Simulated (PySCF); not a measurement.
# One shape, several levels: triplet CHCl3

Aim: a comparison of 6 runs (UHF/STO-3G, UHF/3-21G, UB3LYP/6-31G*, U-wB97M-V/6-311+G**, UB2PLYP/6-311+G**, USCS-MP2/6-311+G**) of triplet CHCl3. The job is set up through a Python script.

The results are computed with PySCF 2.14.0.

1 further run of the same task is left out (set aside as unsound or not needed).

## Step 1: Starting point

CHCl3 has 5 atoms, charge 0, and is taken as a triplet. SMILES of the parent species: `ClC(Cl)Cl`. Geometry: relaxed at PBE0-D4/def2-TZVP. That shape belongs to the parent species and isn't relaxed for this state.

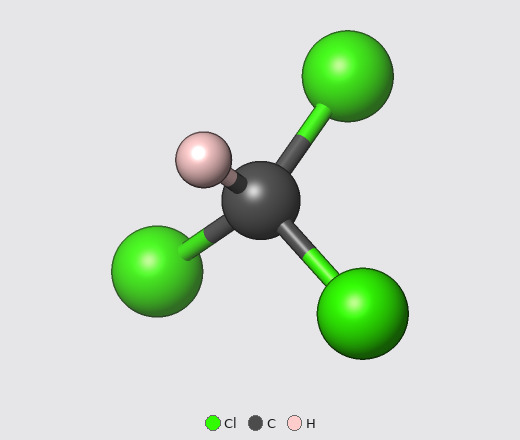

Viewed from a chosen angle; chlorine green, carbon dark grey, hydrogen pink.

## Step 2: The energy at UHF/STO-3G (run 1)

input.py reads:

```python
from pyscf import gto

molecule = gto.M(
    atom='''
Cl      -0.671480       0.393200       1.545220
C        0.050100       0.086910      -0.029470
Cl       1.233860      -1.211460       0.056410
Cl      -1.182490      -0.256800      -1.236530
H        0.570000       0.988150      -0.335650
''',
    verbose=4,
    max_memory=1860,
    basis='sto-3g',
    spin=2,
)

mf = molecule.UHF()
mf.conv_tol = 1e-10
mf.kernel()
if not mf.converged:
    mf = mf.newton().run(mf.mo_coeff, mf.mo_occ)

etot = mf.e_tot
print('E = %.10f Eh' % etot)
```

Started as:

```
OMP_NUM_THREADS=1 python input.py
```

The program printed:

```text
PySCF version 2.14.0

[... 52 lines left out ...]
[... the frontier-level lines of each cycle are left out ...]
[... 17 lines left out ...]
[... 17 lines left out ...]
[... 17 lines left out ...]
[... 17 lines left out ...]
[... 1 line left out ...]
cycle= 15 E= -1401.34224940886  delta_E= -6.38e-10  |g|= 8.18e-06  |ddm|= 7.05e-05


cycle= 16 E= -1401.34224940895  delta_E= -8.78e-11  |g|= 8.19e-06  |ddm|= 9.5e-06


Extra cycle  E= -1401.34224940937  delta_E= -4.18e-10  |g|= 8.24e-06  |ddm|= 4.54e-05
converged SCF energy = -1401.34224940937  <S^2> = 2.0183731  2S+1 = 3.0122238
E = -1401.3422494094 Eh
```

It took 0.62 s on 1 thread of Arm Neoverse V2, shared host; peak memory 0.12 GiB.

## Step 3: The energy at UHF/3-21G (run 2)

start.xyz reads:

```xyz
5
CHCl3
Cl    -0.671480     0.393200     1.545220
C      0.050100     0.086910    -0.029470
Cl     1.233860    -1.211460     0.056410
Cl    -1.182490    -0.256800    -1.236530
H      0.570000     0.988150    -0.335650
```

job.py reads:

```python
from pyscf import gto, scf

system = gto.M(
    atom='start.xyz',
    max_memory=1860,
    spin=2,
    verbose=3,
    basis='3-21g',
)

mf = scf.UHF(system)
mf.conv_tol = 1e-10
mf.kernel()
if not mf.converged:
    mf = mf.newton().run(mf.mo_coeff, mf.mo_occ)

e_tot = mf.e_tot
print('E(%s) = %.9f' % ('HF', e_tot))
```

Started as:

```
OMP_NUM_THREADS=1 python job.py
```

The program printed:

```text
WARN: HOMO 0.0459044386361902 >= LUMO -0.363666387834388

WARN: HOMO -0.257307026415488 >= LUMO -0.257833582595509

WARN: HOMO -0.192898113535593 >= LUMO -0.209338870961824

WARN: HOMO -0.191936887510883 >= LUMO -0.193984777681151

converged SCF energy = -1409.78262609558  <S^2> = 2.0336597  2S+1 = 3.0223565
E(HF) = -1409.782626096
```

Run time: 0.7 s. Hardware: 1 thread of Arm Neoverse V2, shared host; peak memory 0.11 GiB.

Runs 3 to 5 aren't shown in full; the table further down has their settings and results.

## Step 4: A single-point energy at USCS-MP2/6-311+G(d,p) (run 6)

job.py reads:

```python
from pyscf import gto, mp

mol = gto.M(
    atom='''
Cl    -1.268913     0.743040     2.920043
C      0.094675     0.164236    -0.055690
Cl     2.331657    -2.289328     0.106599
Cl    -2.234582    -0.485282    -2.336703
H      1.077144     1.867333    -0.634287
''',
    unit='bohr',
    spin=2,
    verbose=3,
    max_memory=1860,
    basis='6-311+g**',
)

mf = mol.UHF()
mf.conv_tol = 1e-10
mf.kernel()
if not mf.converged:
    mf = mf.newton().run(mf.mo_coeff, mf.mo_occ)

pt = mp.MP2(mf, frozen=16).run()
energy = mf.e_tot + 1.2 * pt.e_corr_os + pt.e_corr_ss / 3
print('E(%s) = %.9f' % ('SCS-MP2', energy))
```

Started as:

```
OMP_NUM_THREADS=1 python job.py
```

The program printed:

```text
WARN: HOMO 0.019927908965563 >= LUMO -0.358932877389985

WARN: HOMO -0.242512098503767 >= LUMO -0.284706908158302

WARN: HOMO -0.173174200837821 >= LUMO -0.213142946216607

WARN: HOMO -0.172844458154202 >= LUMO -0.194376814193845

WARN: HOMO -0.175660902451 >= LUMO -0.192924407139628

WARN: HOMO -0.179163935150996 >= LUMO -0.191746825503742

WARN: HOMO -0.181999269611509 >= LUMO -0.190323264402281

WARN: HOMO -0.18289081535525 >= LUMO -0.190509227318842

WARN: HOMO -0.183217845630651 >= LUMO -0.190482930439572

WARN: HOMO -0.18350769494819 >= LUMO -0.19051813742837

WARN: HOMO -0.183500701151729 >= LUMO -0.190508694287274

WARN: HOMO -0.183502891365976 >= LUMO -0.190512504383094

WARN: HOMO -0.183502842273782 >= LUMO -0.190506248449225

WARN: HOMO -0.183502020795061 >= LUMO -0.190505610872549

WARN: HOMO -0.183501138852051 >= LUMO -0.19049667966155

WARN: HOMO -0.183502046724897 >= LUMO -0.190494462412346

WARN: HOMO -0.183503262564813 >= LUMO -0.1904955775112

WARN: HOMO -0.183502748136505 >= LUMO -0.190495073172372

WARN: HOMO -0.183502589456083 >= LUMO -0.19049521950123

WARN: HOMO -0.1835023263572 >= LUMO -0.190495255420103

WARN: HOMO -0.183502325341124 >= LUMO -0.190495262678326

WARN: HOMO -0.18350230818001 >= LUMO -0.190495276911406

converged SCF energy = -1416.66320604174  <S^2> = 2.0402522  2S+1 = 3.0267158
E(UMP2) = -1417.26746962838  E_corr = -0.604263586637695
E(SCS-UMP2) = -1417.24121286069  E_corr = -0.578006818955051
E(SCS-MP2) = -1417.241212861
```

Wall time 8.4 s (1 thread of Arm Neoverse V2, shared host); peak memory 0.39 GiB.

## Step 5: The series

```
run                                level  integration grid  nlc grid   energy (Eh)  dipole moment (D) of the reference  HOMO energy (eV)   ⟨S²⟩  wall time
  1                           UHF/STO-3G                 –         –  -1401.342249                                2.29             -2.73  2.018     0.62 s
  2                            UHF/3-21G                 –         –  -1409.782626                                2.14             -5.42  2.034      0.7 s
  3  UB3LYP/6-31G* (spherical functions)                 5         –  -1419.047178                                1.20             -2.66  2.004       21 s
  4                  U-wB97M-V/6-311+G**                 5         1  -1418.993876                                0.90             -4.71  2.006    3.3 min
  5                    UB2PLYP/6-311+G**                 5         –  -1418.611031                                1.12             -3.73  2.014       56 s
  6                   USCS-MP2/6-311+G**                 –         –  -1417.241213                                1.45             -4.99  2.040      8.4 s
```

## Step 6: Outcome

| quantity | value |
| --- | --- |
| run 6: total energy | -1417.24121 Eh |
| run 6: dipole moment (Hartree–Fock density) | 1.45 D |
| run 6: HOMO energy (Hartree–Fock orbitals) (highest over α and β) | -4.99 eV |
| run 6: correlation energy (16 core orbitals frozen) | -578.0 mEh |
| run 6: ⟨S²⟩ of the reference determinant | 2.040 |

**Reading.** Over runs 1, 2, 3, 4, 5 the dipole moment (its size) runs from 0.90 D (U-wB97M-V/6-311+G**) to 2.29 D (UHF/STO-3G). The two ends differ in method and basis. Totals of different functionals can't be ranked against each other. In run 1 the basis is minimal, so the values are rough. All runs together took 4.8 min, the longest 3.3 min.
